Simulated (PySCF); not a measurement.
**Excited-state calculation of C$_{4}$H$_{9}$Al**

System: C$_{4}$H$_{9}$Al, SMILES C1C[CH2][AlH][CH2]1.
Method: TDDFT revPBE/def2-SVPD, vertical, gas phase, core orbitals frozen in the response (PySCF 2.14.0).

The run did not end well. The geometry comes from this level: GFN2-xTB.

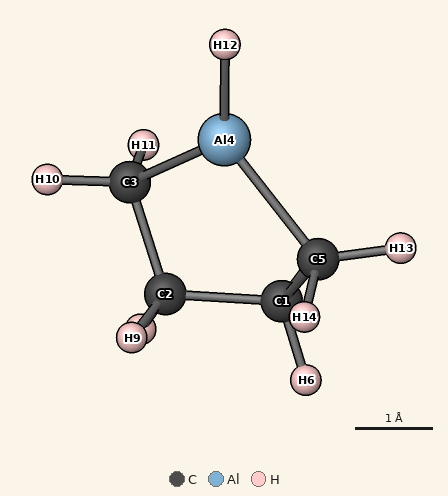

Fig. 1: The structure (ball-and-stick view, seen at a tilt; atoms are numbered from 1 in the order of the input). Sticks mark near contacts. Bond lengths as drawn: Al–C 2.00 Å, Al–H 1.54 Å, C–C 1.54 to 1.55 Å and C–H 1.09 to 1.10 Å.

### Input
```
{"job": {"kind": "uv", "xc": "revPBE", "basis": "def2-SVPD", "nstates": 25, "ntriplets": 2, "tda": false, "scf": {"max_cycle": 3}}, "charge": 0, "multiplicity": 1}
C      0.340352    -0.852252    -0.714895
C     -0.999158    -0.593135    -0.006075
C     -1.234847     0.922583     0.183167
Al     0.636913     1.398657     0.692891
C      1.517253    -0.301603     0.121674
H      0.453472    -1.923281    -0.906466
H      0.318425    -0.344724    -1.684237
H     -1.810850    -1.054857    -0.575645
H     -0.966724    -1.078250     0.974389
H     -2.060714     1.084252     0.883718
H     -1.572126     1.349548    -0.771183
H      1.220609     2.675603     1.328464
H      2.426966    -0.279104    -0.487355
H      1.729751    -1.003910     0.939387
```

The first line tells a small driver script what to run in PySCF; the rest is the geometry in Å.

Run on 1 CPU thread, shared host.

Launch command:
```bash
OMP_NUM_THREADS=1 python <driver script> task.json out
```

### The program's output
```
final grid: 105072 points
cycle   1  E = -399.8453163252  dE =  1.641e-01  |g| = 6.402e-01  |ddm| = 4.773e+00
cycle   2  E = -399.5538400440  dE =  2.915e-01  |g| = 1.172e+00  |ddm| = 2.305e+00
cycle   3  E = -399.9665705972  dE = -4.127e-01  |g| = 9.050e-02  |ddm| = 1.603e+00
SCF not converged, last energy = -399.9665705972
```

### Outcome

```json
{"quantity": "outcome", "value": "not converged"}
{"quantity": "total energy", "value": "−399.966571 hartree"}
{"quantity": "HOMO", "value": "−5.96 eV"}
{"quantity": "LUMO", "value": "−1.73 eV"}
{"quantity": "dipole moment", "value": "0.19 D"}
{"quantity": "wall time", "value": "6.8 s"}
{"quantity": "peak memory", "value": "0.5 GiB"}
```

### What went wrong

Some settings of this run were drawn to be unusual or wrong. The run did not converge. At least one of its steps failed, so the values that rest on that step are not results.

Hardware used: one thread of Intel Xeon Platinum 8488C. The machine was shared with other jobs.
